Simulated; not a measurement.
Geometry relaxation of ZnNH4OF

The run: geometry relaxation of ZnNH4OF. Method and program: RKS PBE0/def2-SVP.

The input holds or restrains some coordinates. It belongs to a series of runs on one base structure; here: pulled along the bonds that form and break, towards end A. Figures and captions count atoms from 1; the log counts them from 0 in places.

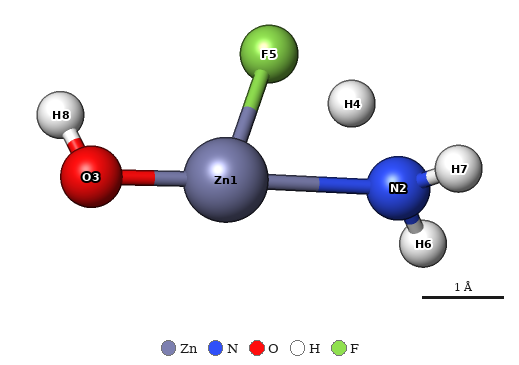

Fig. 1: The structure as given in the input (ball-and-stick view, seen at a tilt; atoms are numbered from 1 in the order of the input). Sticks mark near contacts. Bond lengths as drawn: F–Zn 2.13 Å, H–N 1.01 Å, H–O 0.96 Å, N–Zn 2.25 Å and O–Zn 1.73 Å.

## Input
```yaml
crystal:
  periodic: [false, false, false]
  atoms:
    - { symbol: Zn, position_ang: [-0.4268, -0.8299, 0.1982] }
    - { symbol: "N", position_ang: [1.421, 0.4387, -0.0127] }
    - { symbol: O, position_ang: [-1.8457, -1.8207, 0.2786] }
    - { symbol: H, position_ang: [0.3406, 1.1912, -0.2483] }
    - { symbol: F, position_ang: [-0.8647, 1.1893, -0.3086] }
    - { symbol: H, position_ang: [2.0241, 0.3485, -0.8144] }
    - { symbol: H, position_ang: [1.9537, 0.7382, 0.7882] }
    - { symbol: H, position_ang: [-2.6024, -1.2553, 0.1191] }
basis:
  gaussian: { orbitals: def2-SVP }
hamiltonian:
  xc: pbe0
relax:
  f_tol: 0.15
  max_steps: 25
  restrain:
    - { distance: [0, 4], at: 3.09, k: 30.0 }
    - { distance: [3, 1], at: 2.32, k: 30.0 }
    - { distance: [0, 1], at: 1.93, k: 30.0 }
    - { distance: [3, 4], at: 0.88, k: 30.0 }
```

Run on 2 threads of AMD EPYC (Zen 5), 16 GiB of memory available, shared host.

Command:
```bash
dft run input.yaml --threads 2 --pin off --max-ram 3072MiB --backend cpu --events-out ev --progress --plain --runs-dir out
```

## Output
```
The last accepted step is kept in [file] (removed where the run ends without a failure and the disk answers)
Engine: dft, x86_64-unknown-linux-gnu
Functional definition: PBE0
  parameter a = 0.25
  parameter kappa = 0.804
  parameter beta = 0.06672455060314922
  exchange = (1 - a)*pbe_x(kappa = kappa, mu = beta*pi^2/3) + a*exact_x
  correlation = pbe_c(beta = beta)
980 factors; integrals over basis functions are off by at most 3.1e-4 eV
mean field evaluation 1: about -54703.1411 eV, gradient 7.9e1 eV
mean field evaluation 2: about -54679.0065 eV, gradient 1.3e2 eV
mean field evaluation 4: about -54714.0622 eV, gradient 7.8e0 eV
mean field evaluation 8: about -54714.2432 eV, gradient 1.8e-1 eV
mean field evaluation 16: about -54714.2432 eV, gradient 8.0e-6 eV
mean field -54714.24324017 eV, -2010.7113524303 hartree, gradient 8.0e-6 eV, S^2 0.000000; 0 other end points of the search recorded, 0 dependent functions left out
the calculation of the forces begins
reference -54714.24327550 eV, -2010.7113537284 hartree; 29, 29 occupied and 64, 64 virtual orbitals, 980 factors
relax step   1: F+E_penalty+E_count = -54714.24324017 eV  Δ(F+E_penalty+E_count) = +0.000e0 eV  max|allowed force component| = 3.196e0 eV/Å  E_restraint = 31.52785938 eV  max|allowed force component, restraints' pulls added| = 3.302e1 eV/Å  Δτ_max = 0.0000 Å  (27 SCF iters, accepted)
  distance Zn 0 - F 4 = 2.1274 Å
  distance H 3 - N 1 = 1.3375 Å
  distance Zn 0 - N 1 = 2.2513 Å
  distance H 3 - F 4 = 1.2068 Å
these checks for a lower state are left out or cut short: starts, cluster_reference, orbital_swaps, neighbouring_geometries, increment
980 factors; integrals over basis functions are off by at most 3.7e-4 eV
mean field -54713.95944948 eV, -2010.7009233145 hartree, gradient 7.5e-6 eV, S^2 0.000000; 0 other end points of the search recorded, 0 dependent functions left out
[... from here on the field's lines of each further geometry are left out, up to the last ...]
relax step   2: F+E_penalty+E_count = -54713.95944948 eV  Δ(F+E_penalty+E_count) = +2.838e-1 eV  max|allowed force component| = 2.593e0 eV/Å  E_restraint = 13.92692944 eV  max|allowed force component, restraints' pulls added| = 2.239e1 eV/Å  Δτ_max = 0.1948 Å  (37 SCF iters, accepted)
relax step   3: F+E_penalty+E_count = -54713.82485471 eV  Δ(F+E_penalty+E_count) = +1.346e-1 eV  max|allowed force component| = 1.852e0 eV/Å  E_restraint = 4.01923421 eV  max|allowed force component, restraints' pulls added| = 9.913e0 eV/Å  Δτ_max = 0.1947 Å  (31 SCF iters, accepted)
relax step   4: F+E_penalty+E_count = -54713.78465708 eV  Δ(F+E_penalty+E_count) = +4.020e-2 eV  max|allowed force component| = 3.273e0 eV/Å  E_restraint = 0.10080919 eV  max|allowed force component, restraints' pulls added| = 3.581e0 eV/Å  Δτ_max = 0.1934 Å  (29 SCF iters, accepted)
relax step   5: F+E_penalty+E_count = -54714.09487552 eV  Δ(F+E_penalty+E_count) = -3.102e-1 eV  max|allowed force component| = 8.765e-1 eV/Å  E_restraint = 0.05721326 eV  max|allowed force component, restraints' pulls added| = 1.340e0 eV/Å  Δτ_max = 0.1944 Å  (30 SCF iters, accepted)
relax step   6: F+E_penalty+E_count = -54714.25183219 eV  Δ(F+E_penalty+E_count) = -1.570e-1 eV  max|allowed force component| = 1.555e0 eV/Å  E_restraint = 0.04291953 eV  max|allowed force component, restraints' pulls added| = 3.825e-1 eV/Å  Δτ_max = 0.2000 Å  (31 SCF iters, accepted)
relax step   7: F+E_penalty+E_count = -54714.27310417 eV  Δ(F+E_penalty+E_count) = -2.127e-2 eV  max|allowed force component| = 1.384e0 eV/Å  E_restraint = 0.03891349 eV  max|allowed force component, restraints' pulls added| = 1.223e-1 eV/Å  Δτ_max = 0.1127 Å  (31 SCF iters, accepted)
relax step   8: F+E_penalty+E_count = -54714.25935736 eV  Δ(F+E_penalty+E_count) = +1.375e-2 eV  max|allowed force component| = 7.953e-1 eV/Å  E_restraint = 0.04876400 eV  max|allowed force component, restraints' pulls added| = 1.107e0 eV/Å  Δτ_max = 0.1950 Å  (31 SCF iters, rejected (line search))
relax step   9: F+E_penalty+E_count = -54714.27699068 eV  Δ(F+E_penalty+E_count) = -3.887e-3 eV  max|allowed force component| = 9.552e-1 eV/Å  E_restraint = 0.04347393 eV  max|allowed force component, restraints' pulls added| = 5.193e-1 eV/Å  Δτ_max = 0.0948 Å  (30 SCF iters, rejected (line search))
the calculation of the forces begins
reference -54714.27668431 eV, -2010.7125814797 hartree; 29, 29 occupied and 64, 64 virtual orbitals, 980 factors
relax step  10: F+E_penalty+E_count = -54714.27665019 eV  Δ(F+E_penalty+E_count) = -3.546e-3 eV  max|allowed force component| = 1.265e0 eV/Å  E_restraint = 0.03920664 eV  max|allowed force component, restraints' pulls added| = 8.157e-2 eV/Å  Δτ_max = 0.0453 Å  (31 SCF iters, accepted)
  distance Zn 0 - F 4 = 3.0833 Å
  distance H 3 - N 1 = 2.3046 Å
  distance Zn 0 - N 1 = 1.8966 Å
  distance H 3 - F 4 = 0.9149 Å
980 factors; integrals over basis functions are off by at most 6.2e-4 eV
mean field evaluation 96: about -54714.2767 eV, gradient 2.2e-4 eV
```

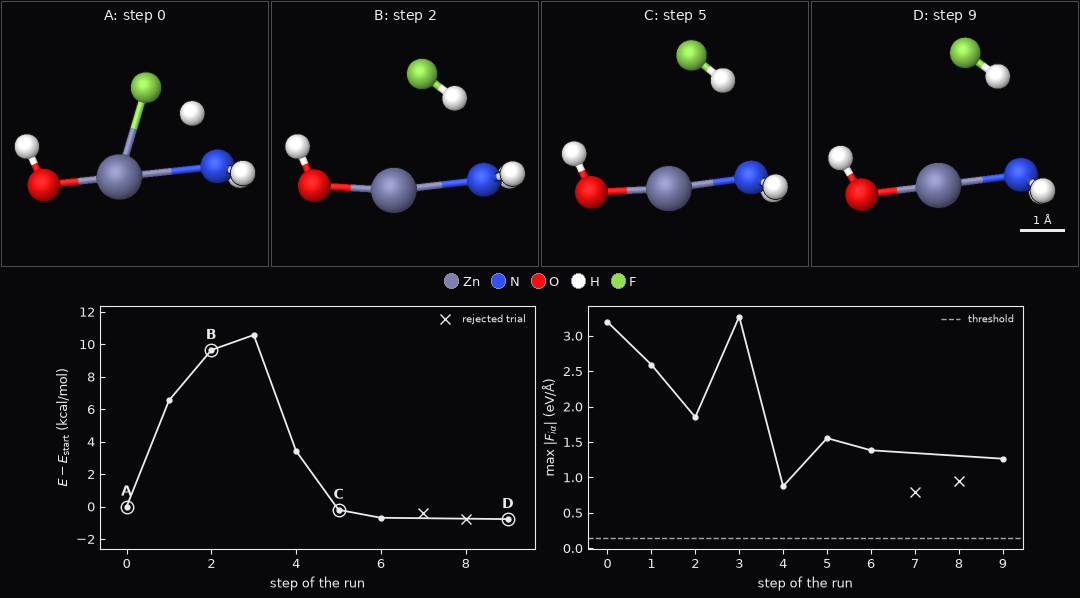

Fig. 2: Frames of the restrained relaxation (ball-and-stick view, seen at a tilt) above the curves, on which the letters mark them (the first geometry is step 0 here and step 1 in the log).

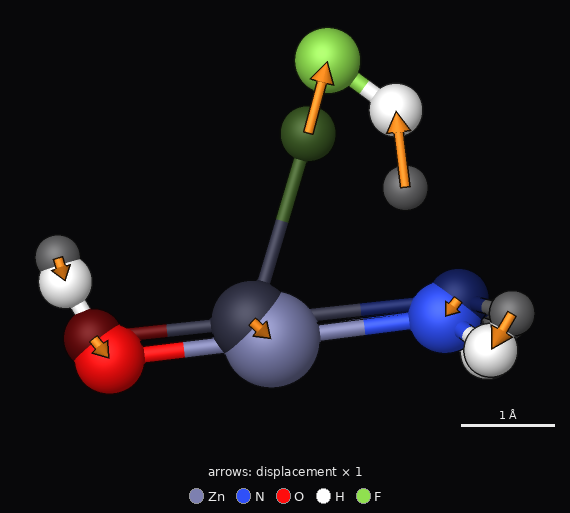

Fig. 3: Start (faint) and end (solid) with the displacements as orange arrows, at true length (ball-and-stick view, seen at a tilt). The two geometries are laid on each other by the best rigid fit. After 9 geometry steps the energy has fallen by 0.77 kcal/mol. Largest force component: 3.2 eV/Å at the start, 1.3 eV/Å at the end. The line search rejected the trial steps at points 7, 8 (counted from 0) and went back. The largest move after the best rigid fit is that of H4, 0.85 Å. By element the largest moves are H 0.85 Å, F 0.82 Å, Zn 0.29 Å, O 0.28 Å, N 0.24 Å. Among the contacts that change: Zn1–F5 2.127 → 3.083 Å, Zn1–N2 2.251 → 1.897 Å, H4–F5 1.207 → 0.915 Å, Zn1–O3 1.732 → 1.768 Å. New bonds form: H4–F5 (1.21 → 0.91 Å). Among the angles that change: Zn1–N2–H7 121.8° → 114.9°, Zn1–N2–H6 121.0° → 114.7°, Zn1–O3–H8 107.6° → 112.8°. (Atoms are counted from 1 in the order of the input.)

```
mean field -54714.27665019 eV, -2010.7125802257 hartree, gradient 2.6e-5 eV, S^2 0.000000; 1 other end points of the search recorded, 0 dependent functions left out
the calculation of the forces begins
reference -54714.27668431 eV, -2010.7125814797 hartree; 29, 29 occupied and 64, 64 virtual orbitals, 980 factors
Total energy: -54714.27668431 eV, -2010.7125814797 hartree
Atom 0 at    -0.144443    -0.900795     0.195372 Å, force     0.787065     0.785404    -0.126477 eV/Å
Atom 1 at     1.383309     0.212023     0.037759 Å, force    -1.116280    -0.266668    -0.019508 eV/Å
Atom 2 at    -1.576036    -1.927520     0.343179 Å, force    -0.034982    -0.015794    -0.001058 eV/Å
Atom 3 at    -0.161806     1.858819    -0.422353 Å, force     1.265166    -0.428146     0.180239 eV/Å
Atom 4 at    -1.067610     1.956082    -0.506509 Å, force    -0.902588    -0.042788    -0.052064 eV/Å
Atom 5 at     2.023120    -0.046227    -0.712148 Å, force    -0.007801    -0.003258     0.017216 eV/Å
Atom 6 at     1.940210     0.298252     0.886483 Å, force    -0.005211    -0.007911    -0.005594 eV/Å
Atom 7 at    -2.396943    -1.450634     0.178317 Å, force     0.014632    -0.020838     0.007245 eV/Å
Dipole moment:     0.504767    -0.012633     0.029330 e Å
```

## Trajectory as extended XYZ (Å, eV, eV/Å), 10 frames, from step=1 to step=10
```
8
Properties=species:S:1:pos:R:3:forces:R:3 step=1 energy=-54714.24324
Zn   -0.4268   -0.8299    0.1982    2.3413   2.9743  -0.5901
N     1.4210    0.4387   -0.0127   -3.1965  -0.2048  -0.0917
O    -1.8457   -1.8207    0.2786   -0.6559  -1.2318   0.2249
H     0.3406    1.1912   -0.2483    0.5815  -1.0434   0.2862
F    -0.8647    1.1893   -0.3086    0.5762  -0.4714   0.1603
H     2.0241    0.3485   -0.8144    0.3449  -0.1770  -0.2932
H     1.9537    0.7382    0.7882    0.3048  -0.0137   0.3603
H    -2.6024   -1.2553    0.1191   -0.2963   0.1677  -0.0568
8
Properties=species:S:1:pos:R:3:forces:R:3 step=2 energy=-54713.95945
Zn   -0.3067   -0.9447    0.2307    1.8786   2.3433  -0.5178
N     1.4565    0.2884    0.0254   -2.5935  -0.1620  -0.0774
O    -1.8408   -1.8313    0.2816   -0.0072  -0.2842   0.0897
H     0.1759    1.2847   -0.2790   -1.2760  -0.5749   0.0773
F    -0.8832    1.3777   -0.3545    1.9427  -0.5427   0.2358
H     2.0318    0.3423   -0.8149   -0.0566  -0.3949   0.1353
H     1.9611    0.7331    0.7920   -0.0615  -0.4161   0.0522
H    -2.5947   -1.2502    0.1187    0.1734   0.0315   0.0049
8
Properties=species:S:1:pos:R:3:forces:R:3 step=3 energy=-54713.82485
Zn   -0.1912   -1.0424    0.2585    1.0015   1.8521  -0.4814
N     1.4969    0.1399    0.0632   -1.2684   0.1255  -0.0897
O    -1.8301   -1.8279    0.2822    0.7440   0.0649   0.0760
H     0.0240    1.4012   -0.3147    1.4335  -0.5887   0.2143
F    -0.8911    1.5188   -0.3885   -1.1604   0.0415  -0.0638
H     2.0253    0.3346   -0.8100   -0.6305  -0.6549   0.6483
H     1.9547    0.7238    0.7908   -0.5961  -0.8991  -0.3292
H    -2.5888   -1.2482    0.1187    0.4764   0.0586   0.0255
8
Properties=species:S:1:pos:R:3:forces:R:3 step=4 energy=-54713.78466
Zn   -0.0726   -1.1055    0.2726   -0.2364   1.2738  -0.3903
N     1.5110   -0.0124    0.1000   -0.3181   0.7422  -0.2026
O    -1.7624   -1.8233    0.2887    0.9838   0.0851   0.0798
H    -0.0793    1.5590   -0.3578    3.2728  -0.8293   0.3601
F    -0.9500    1.6941   -0.4326   -3.0744   0.4517  -0.2571
H     1.9758    0.2783   -0.7841   -0.6558  -0.7891   0.5680
H     1.9051    0.6595    0.7894   -0.6352  -0.9889  -0.1978
H    -2.5278   -1.2497    0.1240    0.6633   0.0544   0.0398
8
Properties=species:S:1:pos:R:3:forces:R:3 step=5 energy=-54714.09488
Zn   -0.1120   -0.9936    0.2406    0.6194   0.7892  -0.2036
N     1.4785    0.0177    0.0889   -0.0007   0.7547  -0.1715
O    -1.6852   -1.8358    0.2976    0.3906  -0.0272   0.0568
H    -0.1956    1.5362   -0.3572    0.8281  -0.2911   0.1108
F    -1.0564    1.8513   -0.4746   -0.3889  -0.0487  -0.0066
H     2.0494    0.1553   -0.7745   -0.8317  -0.4389   0.8765
H     1.9732    0.5438    0.8434   -0.7722  -0.8178  -0.6579
H    -2.4521   -1.2747    0.1359    0.1553   0.0798  -0.0045
8
Properties=species:S:1:pos:R:3:forces:R:3 step=6 energy=-54714.25183
Zn   -0.1086   -0.9573    0.2171    0.8386   0.8697  -0.1631
N     1.4182    0.1533    0.0433   -1.5555  -0.2547  -0.0773
O    -1.6203   -1.8733    0.3357    0.0880  -0.0356   0.0154
H    -0.2049    1.7358   -0.3654    1.1890  -0.4056   0.1418
F    -1.1022    1.8720   -0.4970   -0.7810  -0.0369  -0.0502
H     2.0469   -0.0077   -0.7368    0.0915  -0.0516   0.0338
H     1.9509    0.3938    0.8702    0.1513  -0.0785   0.0965
H    -2.3802   -1.3166    0.1331   -0.0220  -0.0069   0.0032
8
Properties=species:S:1:pos:R:3:forces:R:3 step=7 energy=-54714.27310
Zn   -0.1397   -0.9064    0.1977    0.8806   0.8058  -0.1293
N     1.3942    0.1961    0.0377   -1.2955  -0.2243  -0.0255
O    -1.5831   -1.9130    0.3411   -0.0708  -0.0409   0.0024
H    -0.1781    1.8171   -0.4154    1.3839  -0.4381   0.1773
F    -1.0782    1.9490   -0.4977   -0.9913  -0.0158  -0.0543
H     2.0351   -0.0412   -0.7147    0.0479  -0.0381  -0.0294
H     1.9439    0.3211    0.8834    0.0415  -0.0234   0.0502
H    -2.3943   -1.4227    0.1680    0.0038  -0.0252   0.0086
8
Properties=species:S:1:pos:R:3:forces:R:3 step=8 energy=-54714.25936 accepted=F
Zn   -0.1685   -0.9018    0.1808    0.7236   0.7872  -0.1541
N     1.3488    0.2242    0.0166   -0.7953  -0.2875   0.0994
O    -1.5607   -1.9812    0.3457   -0.2180   0.0984  -0.0218
H    -0.1001    1.9920   -0.3790    0.4874  -0.4823   0.0428
F    -1.0092    1.9784   -0.5555   -0.2486  -0.0360   0.0301
H     2.0076   -0.0760   -0.7058   -0.1097   0.0620   0.0739
H     1.8937    0.3031    0.8782   -0.0606  -0.0343  -0.0950
H    -2.4118   -1.5388    0.2192    0.2212  -0.1076   0.0247
8
Properties=species:S:1:pos:R:3:forces:R:3 step=9 energy=-54714.27699 accepted=F
Zn   -0.1555   -0.8865    0.1952    0.7476   0.7486  -0.1558
N     1.3726    0.2281    0.0417   -0.8719  -0.2803   0.2265
O    -1.5651   -1.9443    0.3446   -0.1138   0.0444  -0.0082
H    -0.1479    1.9042   -0.3934    0.9552  -0.4075   0.1663
F    -1.0503    1.9664   -0.5590   -0.6107  -0.0793  -0.0511
H     2.0020   -0.0360   -0.7172   -0.0543   0.0210   0.0234
H     1.9471    0.2563    0.8908   -0.1585   0.0122  -0.2189
H    -2.4030   -1.4882    0.1974    0.1063  -0.0591   0.0178
8
Properties=species:S:1:pos:R:3:forces:R:3 step=10 energy=-54714.27665
Zn   -0.1444   -0.9008    0.1954    0.7871   0.7854  -0.1265
N     1.3833    0.2120    0.0378   -1.1163  -0.2667  -0.0195
O    -1.5760   -1.9275    0.3432   -0.0350  -0.0158  -0.0011
H    -0.1618    1.8588   -0.4224    1.2652  -0.4281   0.1802
F    -1.0676    1.9561   -0.5065   -0.9026  -0.0428  -0.0521
H     2.0231   -0.0462   -0.7121   -0.0078  -0.0033   0.0172
H     1.9402    0.2983    0.8865   -0.0052  -0.0079  -0.0056
H    -2.3969   -1.4506    0.1783    0.0146  -0.0208   0.0072
```

## Key numbers

```tsv
quantity	value
outcome	converged under the restraints of the input
total energy	−54714.2767 eV
mean-field energy	−54714.2767 eV
largest force (length of the vector) at the end, held atoms and coordinates included	1.348 eV/Å
wall time	9.4 s (CPU time 17 s)
peak memory	0.21 GiB
```
